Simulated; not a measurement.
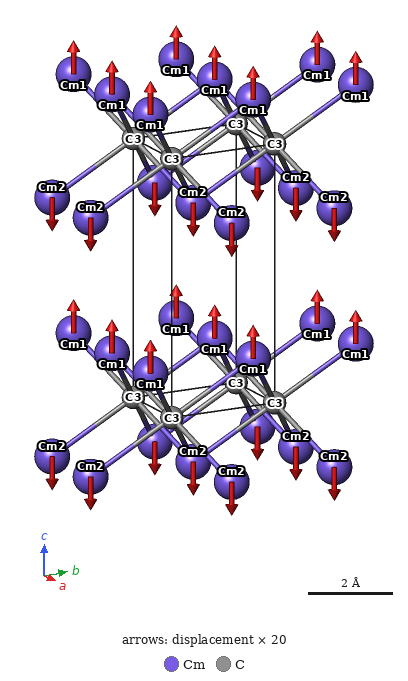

A relaxation of solid Cm$_{2}$C (built on the antiCdI2 type) (coarse preliminary run). The starting structure is drawn; red arrows show the displacements (the part carried along by the change of the cell is left out), 20 times their true length.

A ball-and-stick model of the cell of the calculation, seen slightly off an axis.

Case: volume 22.176 Å^3/atom.

These are results of an electronic-structure code, DFT PBEsol, scalar-relativistic, plane waves, PAW, not measurements.

Input
```yaml
crystal:
  lattice:
    - [3.498926354, 0.0, 0.0]
    - [-1.749463177, 3.0301591085, 0.0]
    - [0.0, 0.0, 6.2748164227]
  atoms:
    - { symbol: Cm, position: [0.3333333333, 0.6666666667, 0.2157203869], spin: 7.09 }
    - { symbol: Cm, position: [0.6666666667, 0.3333333333, 0.7842796131], spin: 7.09 }
    - { symbol: C, position: [0.0, 0.0, 0.0] }
basis:
  ecutwfc: 420
  ecutrho_ratio: 4
kpoints:
  mp_grid: { grid: [6, 6, 4] }
hamiltonian:
  xc: pbesol
scf:
  occupations: { method: gaussian, width: 0.05 }
output:
  forces: true
  stress: true
  eigenvalues: true
  populations: true
magnetization:
  spin_polarized: true
relax:
  f_tol: 0.04
  max_steps: 40
  cell: { stress_tol: 0.4, fix: [volume] }
```

Command:
```bash
dft run input.yaml --threads 4 --pin off --max-ram 4096MiB --backend cpu --events-out ev --progress --plain --runs-dir out
```

What happened in the run?

Over 2 accepted moves (4 points after the start) the energy falls by 19.5 meV per cell of the calculation. Largest force component: 0.5 eV/Å at the start, 0.007 eV/Å at the end. Pressure: 1.35 GPa at the start and −0.28 GPa at the end. The line search rejected the trial step at point 1 of the run. The SCF was repeated once at an unchanged geometry on a basis and grid sized afresh for the cell, which shifted the energy by less than 0.05 meV per cell of the calculation at most. The largest moves relative to the cell, 0.041 Å, are those of Cm1 and Cm2. Cm2 goes along −c. C stays in place. The drawn cell changes at constant volume: a = b 3.499 → 3.516 Å (+0.5 %), c 6.275 → 6.215 Å (−1.0 %). Near-neighbour distances that change, for instance: Cm1–Cm2 3.378 → 3.429 Å, Cm1–C3 2.432 → 2.456 Å. The space group stays P-3m1 (No. 164). The run may lie on a higher electronic state than the lowest, so the end point isn't shown to be the ground-state structure.

A run of the PBEsol fixed-volume relaxation behind this (3 atoms in its input) took 10 s of wall time on 4 threads of Intel Xeon Platinum 8488C (Sapphire Rapids), with a peak memory of 0.5 GiB. The host was shared, and the program was a development build.
